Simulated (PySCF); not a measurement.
**C₇H₁₄O₂: NMR shielding calculation**

C₇H₁₄O₂, SMILES CC(=O)C(C)(C)CCO, computed with GIAO PBE0/6-31G* NMR shielding, non-relativistic, gas phase (PySCF 2.14.0).

The geometry comes from this level: GFN2-xTB. Figures and captions count atoms from 1; the log counts them from 0 in places.

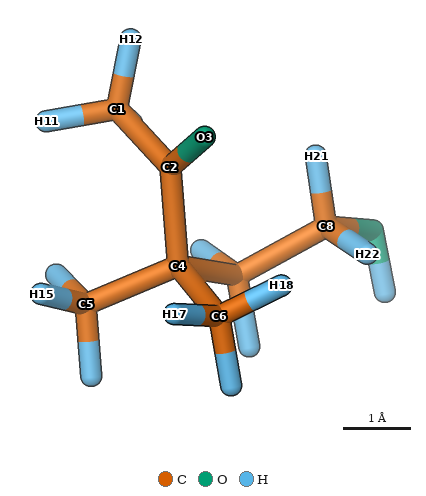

**Figure 1.** The structure (stick view, seen at a tilt; atoms are numbered from 1 in the order of the input).

## Input file
```
{"job": {"xc": "PBE0", "basis": "6-31G*", "kind": "nmr", "pop": false}, "charge": 0, "multiplicity": 1}
C      1.722449     1.602154    -0.135816
C      1.124432     0.449030    -0.901564
O      1.293435     0.326619    -2.088372
C      0.305999    -0.564242    -0.093127
C      1.096593    -1.023073     1.138612
C      0.007968    -1.778835    -0.976328
C     -1.004873     0.098231     0.373903
C     -1.790224     0.797876    -0.739539
O     -2.903550     1.495100    -0.230388
H      1.015675     2.023455     0.572099
H      2.593122     1.248291     0.413169
H      2.046116     2.368527    -0.835785
H      1.256492    -0.207970     1.839071
H      0.545909    -1.807955     1.652947
H      2.062713    -1.425502     0.842104
H     -0.650064    -2.474151    -0.460716
H      0.933542    -2.292996    -1.223809
H     -0.457051    -1.470591    -1.907976
H     -0.790593     0.839301     1.147374
H     -1.637438    -0.671266     0.827362
H     -1.172477     1.555624    -1.226579
H     -2.107977     0.073626    -1.500528
H     -3.494952     0.865732     0.197444
```

The first line tells a small driver script what to run in PySCF; the rest is the geometry in Å.

Command:
```bash
OMP_NUM_THREADS=1 python <driver script> task.json out
```

## The program's output
```
coarse grid: 18456 points
cycle   1  E = -424.9784400311  dE =  1.083e+00  |g| = 9.935e-01  |ddm| = 4.185e+00
cycle   2  E = -424.5957660074  dE =  3.827e-01  |g| = 1.726e+00  |ddm| = 2.611e+00
cycle   3  E = -425.1667852558  dE = -5.710e-01  |g| = 2.831e-01  |ddm| = 1.948e+00
cycle   4  E = -425.1840157212  dE = -1.723e-02  |g| = 6.588e-02  |ddm| = 3.040e-01
cycle   5  E = -425.1847355500  dE = -7.198e-04  |g| = 2.389e-02  |ddm| = 6.720e-02
cycle   6  E = -425.1848529839  dE = -1.174e-04  |g| = 4.649e-03  |ddm| = 2.473e-02
cycle   7  E = -425.1848569780  dE = -3.994e-06  |g| = 1.358e-03  |ddm| = 4.802e-03
final grid: 176080 points
cycle   8  E = -425.1072314991  dE = -6.331e-05  |g| = 1.422e-02  |ddm| = 4.275e-02
cycle   9  E = -425.1071608547  dE =  7.064e-05  |g| = 2.347e-02  |ddm| = 3.387e-02
cycle  10  E = -425.1072758445  dE = -1.150e-04  |g| = 3.775e-03  |ddm| = 2.260e-02
cycle  11  E = -425.1072787279  dE = -2.883e-06  |g| = 4.301e-04  |ddm| = 3.255e-03
cycle  12  E = -425.1072787582  dE = -3.034e-08  |g| = 1.949e-04  |ddm| = 5.440e-04
cycle  13  E = -425.1072787656  dE = -7.414e-09  |g| = 2.962e-05  |ddm| = 1.809e-04
cycle  14  E = -425.1072787658  dE = -1.813e-10  |g| = 9.465e-06  |ddm| = 4.106e-05
```

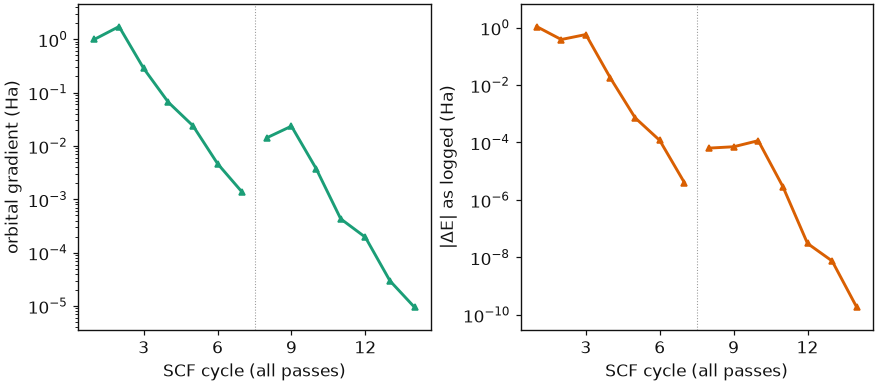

**Figure 2.** Convergence of the self-consistent field: orbital gradient and size of the energy change against the SCF cycle. The dotted line marks the change from a coarse to the final integration grid. The first 7 cycles use a coarse grid, the final grid takes over at cycle 8, and the field converges after 14 cycles in all.

```
converged SCF energy = -425.1072787658

GIAO shielding tensors (ppm)
atom      isotropic    diamagn.    paramagn.     s11        s22        s33       span
  0 C      171.769     254.800     -83.031    157.435    161.389    196.483     39.048
  1 C       -5.562     245.597    -251.159    -77.044    -51.634    111.991    189.035
  2 O     -283.077     396.750    -679.827   -851.983   -354.124    356.876   1208.859
  3 C      151.548     242.010     -90.462    132.648    151.216    170.781     38.133
  4 C      168.371     250.178     -81.807    149.764    163.064    192.284     42.520
  5 C      172.233     249.800     -77.568    158.049    169.191    189.458     31.410
  6 C      149.800     247.105     -97.305    131.495    141.018    176.888     45.393
  7 C      136.377     245.353    -108.976    106.745    125.510    176.876     70.131
  8 O      300.409     386.531     -86.122    262.819    288.191    350.216     87.397
  9 H       29.964      31.948      -1.984     25.968     31.314     32.611      6.643
 10 H       30.312      30.419      -0.107     25.945     30.682     34.310      8.364
 11 H       30.637      29.813       0.824     27.346     28.637     35.928      8.583
 12 H       31.001      32.140      -1.139     27.505     29.920     35.578      8.072
 13 H       31.226      31.613      -0.387     27.678     29.695     36.306      8.628
 14 H       31.333      31.567      -0.234     27.850     28.735     37.414      9.564
 15 H       32.119      32.066       0.053     28.733     30.365     37.259      8.526
 16 H       31.425      31.571      -0.147     27.827     28.931     37.516      9.688
 17 H       30.568      32.097      -1.529     26.900     28.879     35.926      9.026
 18 H       30.260      32.654      -2.394     26.983     31.033     32.765      5.782
 19 H       30.944      33.082      -2.138     28.501     30.607     33.724      5.223
 20 H       28.902      30.275      -1.374     23.668     30.442     32.595      8.927
 21 H       28.391      31.061      -2.670     22.277     30.767     32.129      9.852
 22 H       32.906      28.976       3.929     24.416     30.792     43.509     19.093
```

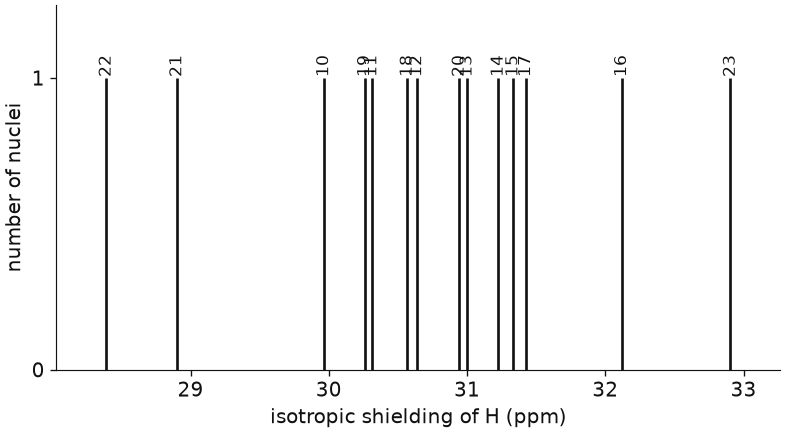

**Figure 3.** Isotropic shieldings of the hydrogen nuclei in this fixed geometry, labelled by atom number; shielding grows to the right, so chemical shift grows to the left. The least shielded is H22 (28.4 ppm), the most shielded H23 (32.9 ppm).

## Results in brief

- outcome: converged
- total energy: −425.107279 hartree
- HOMO: −6.85 eV
- LUMO: −0.06 eV
- dipole moment: 3.16 D
- isotropic shielding, C: −5.6 to 172.2 ppm
- isotropic shielding, O: −283.1 to 300.4 ppm
- isotropic shielding, H: 28.4 to 32.9 ppm
- hardware: 1 CPU thread, shared host
- wall time: 23 s
- peak memory: 0.8 GiB

Hardware used: one thread of Arm Neoverse V1. The machine was shared with other jobs.
